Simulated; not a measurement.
# The H-GaAs-Cl chair monolayer between two gates

How does the H-GaAs-Cl chair monolayer take up charge from its gate?

Program: an electronic-structure code. Level of theory: plane-wave DFT, LDA, built-in PAW. Results are calculated unless marked as measured.

### Step 1. The structure

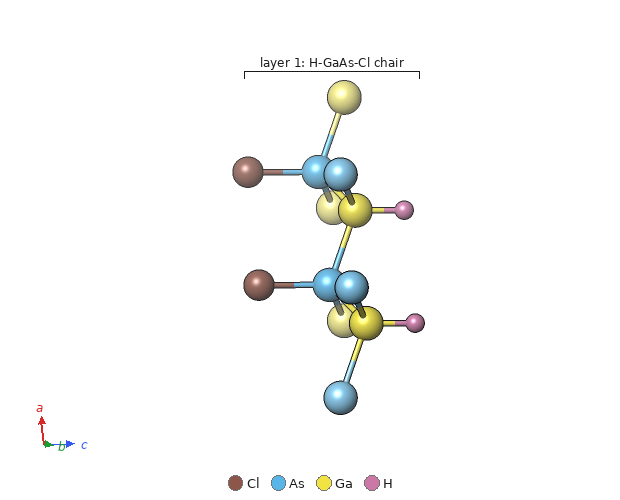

Start, viewed from the side, with the c axis across the page; chlorine brown, arsenic blue, gallium yellow, hydrogen pink. 2×1×1 cells are drawn. Some periodic images of atoms are drawn too.

The cell holds 4 atoms: 1 Cl, 1 As, 1 Ga and 1 H. Cell: a = 3.977 Å, b = 3.977 Å, c = 40.043 Å, α = 90.0°, β = 90.0°, γ = 120.0°. Vacuum lies along c.

Structure file:

```cif
data_structure
_symmetry_space_group_name_H-M 'P 1'
_symmetry_Int_Tables_number 1
_cell_length_a 3.9765
_cell_length_b 3.9765
_cell_length_c 40.0433
_cell_angle_alpha 90.000
_cell_angle_beta 90.000
_cell_angle_gamma 120.000
_cell_volume 548.36
loop_
_atom_site_label
_atom_site_type_symbol
_atom_site_fract_x
_atom_site_fract_y
_atom_site_fract_z
_atom_site_occupancy
Cl1 Cl 0.66667 0.33333 0.44327 1
As2 As 0.66667 0.33333 0.49846 1
Ga3 Ga 0.33333 0.66667 0.51852 1
H4 H 0.33333 0.66667 0.55673 1
```

### Step 2. Relaxing the slab

The starting cell is a guess, so the in-plane lattice and the atoms are relaxed first, with the slab cut off from its images along the normal.

input.yaml

```yaml
crystal:
  lattice:
    - [3.9765, 0.0, 0.0]
    - [-1.98825, 3.4437500181, 0.0]
    - [0.0, 0.0, 40.0433333313]
  atoms:
    - { symbol: Cl, position: [0.6666666667, 0.3333333333, 0.4432697911] }
    - { symbol: As, position: [0.6666666667, 0.3333333333, 0.4984600017] }
    - { symbol: Ga, position: [0.3333333333, 0.6666666667, 0.5185216016] }
    - { symbol: H, position: [0.3333333333, 0.6666666667, 0.5567302089] }
  periodic: [true, true, false]
kpoints:
  mp_grid: { grid: [12, 12, 1] }
hamiltonian:
  xc: lda
scf:
  occupations: { method: fermi_dirac, width: 0.05 }
  convergence: { dr2_threshold: 1.0e-09 }
relax:
  f_tol: 0.004
  max_steps: 90
  cell: {}
output:
  write_potential: true
  write_density: true
  volumetric_format: npy
```

On the command line:

```bash
$ dft run input.yaml --threads 4 --pin off --max-ram 6144MiB --backend cpu --events-out ev --progress --plain --runs-dir out
```

Numbers of over 12 decimals in the logs are rounded to 6 here.

The program printed:

```text
Warning: relax.cell: scf.convergence.dr2_threshold = 1e-9 eV is looser than the 1.89117655383e-10 eV advised for a relaxation that steers and ends on the stress (1e-10 eV for each atom of the cell: 4, times the square of relax.cell.stress_2d_tol = 0.05 N/m over 14.5 Å (the atoms' height at the walk's start and 5 Å past either face), 3.438e-2 GPa, over a crystal's default 0.05). What an SCF threshold leaves in a stress goes as its square root, and in the free energy as the threshold itself, and one threshold admits the most on a small cell: [figures from the program's tests cut] Set scf.convergence.dr2_threshold to 1.89117655383e-10 eV or tighter. [rest of the remark cut]
Engine: dft, x86_64-unknown-linux-gnu
Pseudopotentials: kind: paw
Pseudopotential: Cl, paw, valence charge 7, recommended cutoff 420 eV (normal), Cl.paw
Pseudopotential: As, paw, valence charge 15, recommended cutoff 420 eV (normal), As.paw
Pseudopotential: Ga, paw, valence charge 13, recommended cutoff 420 eV (normal), Ga.paw
Pseudopotential: H, paw, valence charge 1, recommended cutoff 420 eV (normal), H.paw
Functional definition: SPW92
  exchange = slater_x
  correlation = pw_c
Crystal: 4 atoms, lattice volume = 548.356 Å³
Basis set: ecut = 420 eV, 10825 PW (Γ)
Bands: 22, of which v1, the nominal top of the filled ones, is band 18 counted from 1 (17 counted from 0)
Symmetry: 6 space group operations
Space group: P3m1 (ITA 156), of the structure as read, at distance tolerance 8.2e-5 Å
k-points: 19 of 144 (time reversal used)
Non-local potential: Cl, projectors of the file, l = 0: 2, l = 1: 2, l = 2: 2
Non-local potential: As, projectors of the file, l = 0: 2, l = 1: 2, l = 2: 3, l = 3: 1
Non-local potential: Ga, projectors of the file, l = 0: 2, l = 1: 2, l = 2: 3, l = 3: 1
Non-local potential: H, projectors of the file, l = 0: 2, l = 1: 1
PAW form: soft (Blöchl's): semilocal exchange-correlation on the pseudo side does not see the compensation charge
PAW frozen core: Cl, regenerated for the run's functional, and the local potential with it (the file was generated under x = pbe(κ = 0.804, μ = 0.219515), c = pbe(β = 0.066725))
PAW frozen core: As, regenerated for the run's functional, and the local potential with it (the file was generated under x = pbe(κ = 0.804, μ = 0.219515), c = pbe(β = 0.066725))
PAW frozen core: Ga, regenerated for the run's functional, and the local potential with it (the file was generated under x = pbe(κ = 0.804, μ = 0.219515), c = pbe(β = 0.066725))
PAW one-centre angular grid: Cl, 110 points (default); XC on 64 Gauss nodes
PAW one-centre angular grid: As, 590 points (default); XC on 64 Gauss nodes
PAW one-centre angular grid: Ga, 590 points (default); XC on 64 Gauss nodes
PAW one-centre angular grid: H, 110 points (default); XC on 64 Gauss nodes
Initial density: superposition of atomic densities (neutral atoms: chi_scale 0, normalization atom), corrected by the library's trained network
Initial wavefunctions: pseudopotential atomic-orbital guess
Functional: x = slater, c = lda
SCF iter   1: F=—  HF=-9540.762582 eV  |F-HF|=—  |Δ(HF+E_count)|=         —  Δρ=3.43e-3  dr2=6.72e-2  ethr=1.77e-3  ⟨swp⟩=10.4  Hψ=2816  notcnv=0
preconditioner: auto → Resta (q_TF=auto, 1.733 Å⁻¹)  ε∞=1.4  [insulator: Δε(μ)=1.386 eV  Ē_g=13.121 eV  σ=0.050 eV  W_gap=1.00  n_scr=22 (ndim 8)  ℏωp=8.1 eV  f_vac=0.820  D(μ)=0.00/eV (n_scr^D=0)  ε∞_Penn≈1.4  vacuum switching on, ρ_ref=1.2e-2 e/Å³]
SCF iter   2: F=—  HF=-9540.742670 eV  |F-HF|=—  |Δ(HF+E_count)|=   1.99e-2  Δρ=1.05e-3  dr2=5.76e-3  ethr=1.87e-4  ⟨swp⟩=3.9  Hψ=844  notcnv=0
SCF iter   3: F=—  HF=-9540.742348 eV  |F-HF|=—  |Δ(HF+E_count)|=   3.21e-4  Δρ=5.49e-4  dr2=4.07e-3  ethr=1.60e-5  ⟨swp⟩=3.4  Hψ=892  notcnv=0
SCF iter   4: F=—  HF=-9540.742093 eV  |F-HF|=—  |Δ(HF+E_count)|=   2.55e-4  Δρ=2.97e-4  dr2=1.52e-3  ethr=1.13e-5  ⟨swp⟩=2.2  Hψ=567  notcnv=0
SCF iter   5: F=—  HF=-9540.741979 eV  |F-HF|=—  |Δ(HF+E_count)|=   1.14e-4  Δρ=1.21e-4  dr2=6.88e-5  ethr=4.23e-6  ⟨swp⟩=2.2  Hψ=507  notcnv=0
SCF iter   6: F=—  HF=-9540.742026 eV  |F-HF|=—  |Δ(HF+E_count)|=   4.73e-5  Δρ=2.81e-5  dr2=3.87e-6  ethr=1.91e-7  ⟨swp⟩=3.0  Hψ=785  notcnv=0
SCF iter   7: F=—  HF=-9540.742029 eV  |F-HF|=—  |Δ(HF+E_count)|=   2.27e-6  Δρ=8.11e-6  dr2=2.64e-7  ethr=1.07e-8  ⟨swp⟩=2.3  Hψ=742  notcnv=0
SCF iter   8: F=—  HF=-9540.742040 eV  |F-HF|=—  |Δ(HF+E_count)|=   1.15e-5  Δρ=1.15e-6  dr2=8.41e-9  ethr=7.35e-10  ⟨swp⟩=2.8  Hψ=846  notcnv=0
SCF iter   9: F=—  HF=-9540.742040 eV  |F-HF|=—  |Δ(HF+E_count)|=   5.73e-9  Δρ=4.22e-7  dr2=1.04e-9  ethr=2.78e-12  ⟨swp⟩=10.8  Hψ=3174  notcnv=0
SCF iter  10: F=-9540.742040 eV  HF=-9540.742040 eV  |F-HF|=7.28e-11  |Δ(HF+E_count)|=  1.09e-10  Δρ=1.72e-7  dr2=8.22e-11  ethr=2.78e-12  ⟨swp⟩=8.4  Hψ=2530  notcnv=0
SCF 1 converged in 10 iterations: F = -9540.742040 eV  dr2 = 8.22e-11
  greatest PAW one-centre occupation: 0.999 electrons in one spin orbital (limit 2), on the As atom at site 1 (counted from 0), in its partial waves of l = 2
relax step   1: F+E_penalty+E_count = -9540.74204015 eV  Δ(F+E_penalty+E_count) = +0.000e0 eV  max|allowed force component| = 8.302e-1 eV/Å  Δτ_max = 0.0000 Å  P = -0.269 N/m  Ω = 548.356 Å³  fix = [c, alpha, beta]  reactions: c -0.000 N/m  (10 SCF iters, accepted)
Crystal: 4 atoms, lattice volume = 550.965 Å³
Basis set: ecut = 420 eV, 10861 PW (Γ)
Initial density: handed on by an earlier stage of this run
Initial wavefunctions: those handed on with the density
iter 1 solved again at ethr=8.13e-5 eV; its pass at ethr=3.10e-3 eV (dr2=2.93e-2 eV) is discarded
SCF iter   1: F=—  HF=-9540.778429 eV  |F-HF|=—  |Δ(HF+E_count)|=         —  Δρ=2.32e-3  dr2=3.06e-2  ethr=8.13e-5  ⟨swp⟩=2.1  Hψ=2718  notcnv=0
preconditioner: auto → Resta (q_TF=auto, 1.731 Å⁻¹)  ε∞=1.4  [insulator: Δε(μ)=1.275 eV  Ē_g=13.259 eV  σ=0.050 eV  W_gap=1.00  n_scr=22 (ndim 8)  ℏωp=8.1 eV  f_vac=0.822  D(μ)=0.00/eV (n_scr^D=0)  ε∞_Penn≈1.4  vacuum switching on, ρ_ref=1.3e-2 e/Å³]
SCF iter   2: F=—  HF=-9540.775563 eV  |F-HF|=—  |Δ(HF+E_count)|=   2.87e-3  Δρ=1.23e-3  dr2=2.84e-2  ethr=8.13e-5  ⟨swp⟩=3.7  Hψ=781  notcnv=0
SCF iter   3: F=—  HF=-9540.771590 eV  |F-HF|=—  |Δ(HF+E_count)|=   3.97e-3  Δρ=7.82e-4  dr2=3.53e-3  ethr=7.90e-5  ⟨swp⟩=3.4  Hψ=665  notcnv=0
SCF iter   4: F=—  HF=-9540.770956 eV  |F-HF|=—  |Δ(HF+E_count)|=   6.34e-4  Δρ=3.16e-4  dr2=2.13e-4  ethr=9.82e-6  ⟨swp⟩=2.3  Hψ=665  notcnv=0
SCF iter   5: F=—  HF=-9540.770908 eV  |F-HF|=—  |Δ(HF+E_count)|=   4.78e-5  Δρ=6.33e-5  dr2=1.21e-5  ethr=5.92e-7  ⟨swp⟩=2.2  Hψ=647  notcnv=0
[...]
Crystal: 4 atoms, lattice volume = 548.723 Å³
iter 1 solved again at ethr=4.46e-6 eV; its pass at ethr=3.10e-3 eV (dr2=1.61e-3 eV) is discarded
SCF iter   1: F=—  HF=-9540.775199 eV  |F-HF|=—  |Δ(HF+E_count)|=         —  Δρ=6.69e-4  dr2=1.71e-3  ethr=4.46e-6  ⟨swp⟩=3.8  Hψ=2978  notcnv=0
preconditioner: auto → Resta (q_TF=auto, 1.733 Å⁻¹)  ε∞=1.4  [insulator: Δε(μ)=1.336 eV  Ē_g=13.240 eV  σ=0.050 eV  W_gap=1.00  n_scr=22 (ndim 8)  ℏωp=8.1 eV  f_vac=0.820  D(μ)=0.00/eV (n_scr^D=0)  ε∞_Penn≈1.4  vacuum switching on, ρ_ref=1.3e-2 e/Å³]
SCF iter   2: F=—  HF=-9540.774655 eV  |F-HF|=—  |Δ(HF+E_count)|=   5.44e-4  Δρ=3.03e-4  dr2=2.36e-4  ethr=4.46e-6  ⟨swp⟩=2.1  Hψ=561  notcnv=0
SCF iter   3: F=—  HF=-9540.774615 eV  |F-HF|=—  |Δ(HF+E_count)|=   3.98e-5  Δρ=7.67e-5  dr2=3.35e-5  ethr=6.56e-7  ⟨swp⟩=2.8  Hψ=894  notcnv=0
SCF iter   4: F=—  HF=-9540.774609 eV  |F-HF|=—  |Δ(HF+E_count)|=   6.26e-6  Δρ=3.01e-5  dr2=9.31e-6  ethr=9.30e-8  ⟨swp⟩=2.3  Hψ=768  notcnv=0
SCF iter   5: F=—  HF=-9540.774610 eV  |F-HF|=—  |Δ(HF+E_count)|=   1.18e-6  Δρ=1.59e-5  dr2=5.87e-6  ethr=2.59e-8  ⟨swp⟩=2.5  Hψ=643  notcnv=0
SCF iter   6: F=—  HF=-9540.774609 eV  |F-HF|=—  |Δ(HF+E_count)|=   1.30e-6  Δρ=4.94e-6  dr2=2.60e-7  ethr=1.63e-8  ⟨swp⟩=2.0  Hψ=466  notcnv=0
SCF iter   7: F=—  HF=-9540.774618 eV  |F-HF|=—  |Δ(HF+E_count)|=   9.73e-6  Δρ=1.49e-6  dr2=2.42e-8  ethr=7.23e-10  ⟨swp⟩=2.5  Hψ=705  notcnv=0
SCF iter   8: F=-9540.774618 eV  HF=-9540.774618 eV  |F-HF|=3.66e-10  |Δ(HF+E_count)|=   4.27e-9  Δρ=3.94e-7  dr2=8.86e-10  ethr=2.78e-12  ⟨swp⟩=9.7  Hψ=3676  notcnv=0
SCF 3 converged in 8 iterations: F = -9540.774618 eV  dr2 = 8.86e-10
relax step   3: F+E_penalty+E_count = -9540.77461831 eV  Δ(F+E_penalty+E_count) = -3.700e-3 eV  max|allowed force component| = 4.994e-2 eV/Å  Δτ_max = 0.0201 Å  P = -0.068 N/m  Ω = 548.723 Å³  energy of the carried Pulay correction = -1.392e-5 eV  fix = [c, alpha, beta]  reactions: c -0.000 N/m  (8 SCF iters, accepted)
[...]
relax step   4: F+E_penalty+E_count = -9540.77480168 eV  Δ(F+E_penalty+E_count) = -1.834e-4 eV  max|allowed force component| = 8.432e-3 eV/Å  Δτ_max = 0.0031 Å  P = -0.043 N/m  Ω = 547.873 Å³  energy of the carried Pulay correction = +1.837e-5 eV  fix = [c, alpha, beta]  reactions: c -0.000 N/m  (7 SCF iters, accepted)
[...]
relax step   5: F+E_penalty+E_count = -9540.77483972 eV  Δ(F+E_penalty+E_count) = -3.804e-5 eV  max|allowed force component| = 7.074e-3 eV/Å  Δτ_max = 0.0005 Å  P = -0.021 N/m  Ω = 547.432 Å³  energy of the carried Pulay correction = +3.512e-5 eV  fix = [c, alpha, beta]  reactions: c -0.000 N/m  (6 SCF iters, accepted)
[...]
relax step   6: F+E_penalty+E_count = -9540.77485622 eV  Δ(F+E_penalty+E_count) = -1.649e-5 eV  max|allowed force component| = 3.518e-4 eV/Å  Δτ_max = 0.0002 Å  P = -0.002 N/m  Ω = 547.157 Å³  energy of the carried Pulay correction = +4.559e-5 eV  fix = [c, alpha, beta]  reactions: c -0.000 N/m  (5 SCF iters, accepted)
Initial wavefunctions: pseudopotential atomic-orbital guess (no wavefunctions were taken with the density)
iter 1 solved again at ethr=7.89e-7 eV; its pass at ethr=3.10e-3 eV (dr2=2.84e-4 eV) is discarded
SCF iter   1: F=—  HF=-9540.774800 eV  |F-HF|=—  |Δ(HF+E_count)|=         —  Δρ=1.81e-6  dr2=7.21e-9  ethr=7.89e-7  ⟨swp⟩=4.6  Hψ=4360  notcnv=0
eigensolver tolerance schedule: the retry pair's looser diagonalisation over-reported the residual by 39375.57 of it (diagonalisation noise at an unbounded share of the residual, at the tolerance the schedule requests for it); recorded, not acted on — ethr = c·dr2/N_el stays at c = 1.0e-1
SCF iter   2: F=—  HF=-9540.774814 eV  |F-HF|=—  |Δ(HF+E_count)|=   1.39e-5  Δρ=9.62e-7  dr2=3.95e-9  ethr=2.00e-11  ⟨swp⟩=5.2  Hψ=1595  notcnv=0
SCF iter   3: F=-9540.774814 eV  HF=-9540.774814 eV  |F-HF|=7.22e-10  |Δ(HF+E_count)|=   1.80e-9  Δρ=6.22e-7  dr2=9.46e-10  ethr=2.78e-12  ⟨swp⟩=14.7  Hψ=3680  notcnv=0
SCF 7 converged in 3 iterations: F = -9540.774814 eV  dr2 = 9.46e-10
relax step   7: F+E_penalty+E_count = -9540.77481393 eV  Δ(F+E_penalty+E_count) = +4.229e-5 eV  max|allowed force component| = 3.803e-4 eV/Å  Δτ_max = 0.0000 Å  P = -0.003 N/m  Ω = 547.157 Å³  fix = [c, alpha, beta]  reactions: c -0.000 N/m  stress off target by 2.65e-3 N/m on what of the cell is left free  SCF on the basis re-selected at this cell (its energy is not comparable with the rows above)  (3 SCF iters)
basis re-selected at this cell: Δ(F+E_penalty+E_count) = +4.229e-5 eV, ΔP = -0.001 N/m vs the last step (what re-selecting the basis moved, of the pressure what is left beyond the Pulay correction that the steps carried, after the strain that the cell walked since its last selection, with what the two solves' SCF thresholds leave and, on support functions, any second-order correction that the steps lacked; it is no m [...]
WARN: The output density's exchange-correlation potential varies sharply where the density is thin. Do not read a vacuum level from v_tot or v_xc, or from such a field of the output density. On a cell that repeats whose density bears no net charge and no dipole along the vacuum's axis use v_es (v_loc + v_h of the components); under efield.dipole_correction with no amplitude use v_es + v_field, which holds any externa [...]
SCF converged after 3 iterations
Free energy (F): -9540.774814 eV
Harris-Foulkes:  -9540.774814 eV  (|F-HF|=7.22e-10)
Internal energy: -9540.774814 eV  (E = F + TS)
E sigma→0 (E₀):  -9540.774814 eV
Entropy (-TS):   -0.000000 eV (-0.000 meV/atom)
Fermi energy:    -5.137253 eV
--- Per-component energies (eV) ---
  E_band       = -803.422241
  E_kinetic    = 393.027853
  E_local      = -78630.152772  (includes V_loc(G=0)·N_el)
  E_nonlocal   = -206.943188
  E_hartree    = 39047.404797
  E_xc         = -261.089390
  E_vxc        = -269.285184  (∫ρ·V_xc dr)
  E_paw        = -4291.685532  (= ΣΔE_a)
  E_vpaw       = -184.877452  (= ΣTr[D̂ρ^β])
  E_aug_tail   = -0.001144  (compensation charges beyond the density's cutoff)
  E_ewald      = 34404.670359
  E_core_change = 3.994202  (= ΣΔE_core)
  E_smearing   = -0.000000  (= −TS)
  E_closure    = -0.000000  (closes the sum)
  Σ components = -9540.774814   (vs F -9540.774814, Δ=0.00e0)
--- Forces (eV/Å), atoms counted from 1 ---
  atom   1  Cl     0.00000000    -0.00000000     0.00000708
  atom   2  As    -0.00000000     0.00000000     0.00002086
  atom   3  Ga     0.00000000    -0.00000000    -0.00041013
  atom   4  H      0.00000000    -0.00000000     0.00026277
  max |Σ_I F_I| component: 1.19e-4 eV/Å
--- 2D stress c σ (N/m, compression-positive) ---
       -0.002654      -0.000000      -0.000000
       -0.000000      -0.002654      -0.000000
       -0.000000      -0.000000      -0.000000
  P = ½ c Tr σ = -0.0027 N/m
--- Band table (eV; the first three rows and the last of 19) ---
  k-point 0: bands = [... 14 lower, -8.2831, -8.2831, -5.8419, -5.8419, -4.4809, -3.1421, -1.1593, -1.1593]
  k-point 1: bands = [... 14 lower, -8.4722, -8.3196, -6.4044, -5.9552, -3.8678, -3.0989, -1.3765, -0.9136]
  k-point 2: bands = [... 14 lower, -8.7794, -8.4197, -7.0822, -6.2187, -3.3667, -2.9429, -1.3065, -0.3038]
  k-point 18: bands = [... 14 lower, -10.0411, -9.1087, -8.0110, -7.4488, -3.3656, -1.1027, -0.2547, 0.7801]
  the weakly bound empty levels are not read free of the cell's end (no_gap_told)
--- Relaxed structure (6 steps of the walk, 6 accepted, 1 SCFs on fresh bases) ---
  F+E_penalty+E_count = -9540.77481393 eV   max|allowed force component| = 3.803e-4 eV/Å   (the final SCF, on the basis selected at the relaxed cell)
  cell:  # Å, volume = 547.1567 Å³
    - [3.972148, 0.0, 0]
    - [-1.986074, 3.439981, 0]
    - [0, 0, 40.0433333313]
  atoms:
    - { symbol: Cl, position: [0.666667, 0.333333, 0.444530] }
    - { symbol: As, position: [0.666667, 0.333333, 0.498391] }
    - { symbol: Ga, position: [0.333333, 0.666667, 0.517603] }
    - { symbol: H, position: [0.333333, 0.666667, 0.556458] }
```

Elapsed: 34 s, on 4 threads of Intel Xeon Platinum 8488C (Sapphire Rapids), shared host; peak memory 0.99 GiB; 1.8 min of CPU time.

Step by step:

```tsv
step	energy less that of the first step (eV)	largest force component (eV/Å)	volume (Å³)
1	0.0000	0.8302	548.36
2	-0.0289	0.2045	550.96
3	-0.0326	0.0499	548.72
4	-0.0328	0.0084	547.87
5	-0.0328	0.0071	547.43
6	-0.0328	0.0004	547.16
7*	-0.0328	0.0004	547.16
```

Relaxation steps marked * repeat the geometry before them on a plane-wave basis chosen anew for their cell, so energy and pressure can jump there.

Forces are held to the 6 operations that the run works with; a distortion that breaks them can't arise in this run.

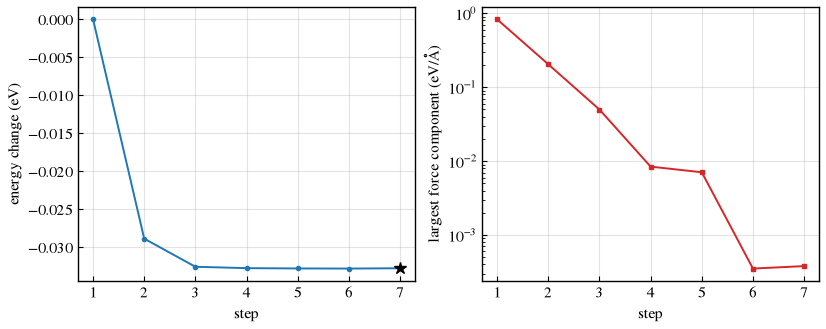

Energy and largest force along the relaxation. Stars mark steps on a basis chosen anew.

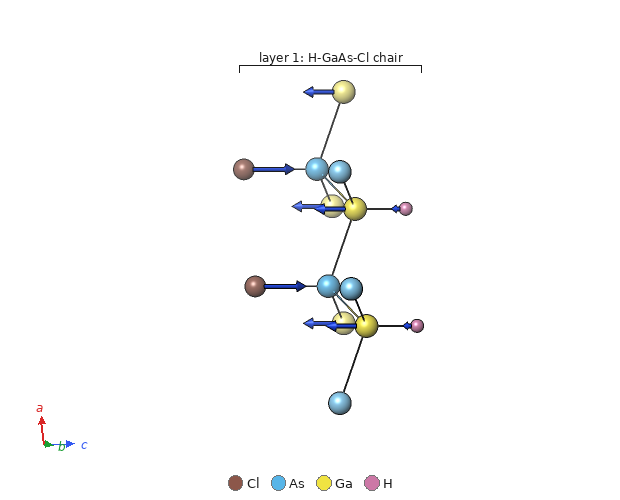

Displacements in the relaxation, exaggerated, measured against the changing cell; the longest in the cell stands for 0.05 Å. 2×1×1 cells are drawn. Some periodic images of atoms are drawn too.

```tsv
cell as run	before	after	change
a (Å)	3.977	3.972	-0.1 %
b (Å)	3.977	3.972	-0.1 %
```

The atoms that moved most (Å, along periodic axes as changes of fractional coordinates times the final cell, across vacuum about the mean position):

```tsv
atom	dx	dy	dz	length
Cl1	0.000	0.000	0.050	0.050
Ga3	0.000	0.000	-0.037	0.037
H4	0.000	0.000	-0.011	0.011
```

Final coordinates:

```cif
data_structure
_symmetry_space_group_name_H-M 'P 1'
_symmetry_Int_Tables_number 1
_cell_length_a 3.9721
_cell_length_b 3.9721
_cell_length_c 40.0433
_cell_angle_alpha 90.000
_cell_angle_beta 90.000
_cell_angle_gamma 120.000
_cell_volume 547.16
loop_
_atom_site_label
_atom_site_type_symbol
_atom_site_fract_x
_atom_site_fract_y
_atom_site_fract_z
_atom_site_occupancy
Cl1 Cl 0.66667 0.33333 0.44453 1
As2 As 0.66667 0.33333 0.49839 1
Ga3 Ga 0.33333 0.66667 0.51760 1
H4 H 0.33333 0.66667 0.55646 1
```

The lattice constant a goes from 3.977 to 3.972 Å.

(Continued in part 2 of 3.)

[Logs are printed without paths, hosts, clocks, repeated set-up lines and the standing remarks that a program may print on its own settings, such as how far it seeks lower states.]

[Hosts, paths, dates, database ids (printed as entryN), source tags and the programs' standing remarks are cut or masked in the printed files.]

[Maps of the electrostatic potential energy from the program leave out the sawtooth potential of an applied field or a dipole correction, so their vacuum need not be flat; planar profiles and work functions include it.]
